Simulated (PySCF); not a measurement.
**NMR shielding calculation of C₅H₅O₂ (charge −1)**

C₅H₅O₂, charge −1, computed with GIAO WP04/pcSseg-1 NMR shielding, non-relativistic, gas phase (PySCF 2.14.0).

Some settings of this run were made unusual or wrong on purpose. The geometry comes from this level: GFN2-xTB. Figures and captions count atoms from 1; the log counts them from 0 in places.

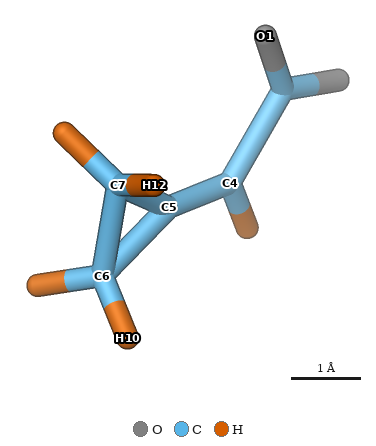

Fig. 1: The structure as given in the input (stick view, seen at a tilt; atoms are numbered from 1 in the order of the input).

**The input**
```
{"job": {"kind": "nmr", "xc": "WP04", "basis": "pcSseg-1", "pop": true, "grid": 0, "scf": {"max_cycle": 51}}, "charge": -1, "multiplicity": 1}
O      1.828560     1.727620     0.104588
C      2.201525     0.548793     0.140305
O      3.350406     0.086904     0.220657
C      1.085707    -0.543487     0.075901
C     -0.194093    -0.291425    -0.012503
C     -1.585720    -0.778861    -0.101381
C     -1.262734     0.705006    -0.092535
H      1.450261    -1.566521     0.108275
H     -1.930564    -1.224047    -1.027961
H     -2.052673    -1.209233     0.777475
H     -1.385908     1.264380    -1.010699
H     -1.503568     1.280185     0.791852
```

The first line tells a small driver script what to run in PySCF; the rest is the geometry in Å.

Command:
```bash
OMP_NUM_THREADS=1 python <driver script> task.json out
```

**The program's output**
```
final grid: 10704 points
cycle   1  E = -351.0957802228  dE =  1.185e+00  |g| = 1.500e+00  |ddm| = 3.353e+00
cycle   2  E = -345.5430436959  dE =  5.553e+00  |g| = 3.654e+00  |ddm| = 1.520e+01
cycle   3  E = -351.0412952659  dE = -5.498e+00  |g| = 1.223e+00  |ddm| = 1.523e+01
cycle   4  E = -351.4637758454  dE = -4.225e-01  |g| = 4.455e-01  |ddm| = 1.333e+00
cycle   5  E = -351.4878752512  dE = -2.410e-02  |g| = 3.197e-01  |ddm| = 7.670e-01
cycle   6  E = -351.5122141438  dE = -2.434e-02  |g| = 1.067e-01  |ddm| = 3.665e-01
cycle   7  E = -351.5140566343  dE = -1.842e-03  |g| = 6.016e-02  |ddm| = 1.392e-01
cycle   8  E = -351.5146992723  dE = -6.426e-04  |g| = 2.030e-02  |ddm| = 5.974e-02
cycle   9  E = -351.5147719924  dE = -7.272e-05  |g| = 7.883e-03  |ddm| = 2.268e-02
cycle  10  E = -351.5147856592  dE = -1.367e-05  |g| = 1.108e-03  |ddm| = 7.422e-03
cycle  11  E = -351.5147859184  dE = -2.593e-07  |g| = 4.487e-04  |ddm| = 1.752e-03
cycle  12  E = -351.5147859620  dE = -4.360e-08  |g| = 1.518e-04  |ddm| = 7.932e-04
cycle  13  E = -351.5147859679  dE = -5.901e-09  |g| = 2.820e-05  |ddm| = 2.143e-04
cycle  14  E = -351.5147859681  dE = -1.362e-10  |g| = 1.552e-05  |ddm| = 4.030e-05
converged SCF energy = -351.5147859681

GIAO shielding tensors (ppm)
atom      isotropic    diamagn.    paramagn.     s11        s22        s33       span
  0 O        5.271     412.343    -407.072   -178.592    -59.912    254.318    432.910
  1 C        7.351     243.902    -236.551    -87.426     47.017     62.463    149.890
  2 O      -31.638     407.059    -438.697   -206.331    -92.288    203.706    410.038
  3 C       34.278     255.712    -221.434    -53.728     46.034    110.527    164.255
  4 C       57.371     261.061    -203.690    -26.464     12.243    186.333    212.797
  5 C      172.847     257.455     -84.608    145.549    156.614    216.378     70.829
  6 C      167.829     250.766     -82.938    138.885    156.924    207.677     68.792
  7 H       25.910      34.081      -8.171     23.743     24.240     29.747      6.005
  8 H       31.635      31.998      -0.363     26.747     28.633     39.523     12.776
  9 H       31.633      32.035      -0.403     26.746     28.630     39.522     12.776
 10 H       30.922      31.105      -0.183     26.876     27.525     38.365     11.488
 11 H       30.927      31.147      -0.220     26.886     27.520     38.375     11.489
```

**What the run reported**

| quantity | value |
| --- | --- |
| outcome | converged |
| total energy | −351.514786 hartree |
| HOMO | −2.08 eV |
| LUMO | 2.07 eV |
| isotropic shielding, O | −31.6 to 5.3 ppm |
| isotropic shielding, C | 7.4 to 172.8 ppm |
| isotropic shielding, H | 25.9 to 31.6 ppm |
| hardware | 1 CPU thread, shared host |
| wall time | 8.9 s |
| peak memory | 0.78 GiB |

**What went wrong**

Some settings of this run were drawn to be unusual or wrong; see grid = 0. It converged; results that depend on the unusual settings are not reference values.

Hardware used: one thread of Arm Neoverse V1. The machine was shared with other jobs.
